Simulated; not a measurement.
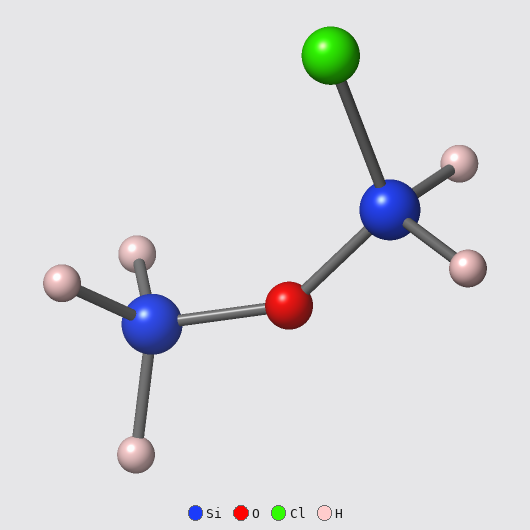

The picture comes from a calculation with the program.

Every bond is drawn as one stick, whatever its order.

Geometry: moved along internal coordinates away from the minimum.

Description:

The molecule is ClH5OSi2. As SMILES it reads `[SiH3]O[SiH2]Cl`. It has no ring. Among its groups: Si–H bond, Si–O bond. Coordination: 2 Si tetrahedral; 1 O bent.

Timing: the run behind this (9 atoms in its input) took 1.1 s of wall time on 4 threads (processor not recorded). The program was a development build.
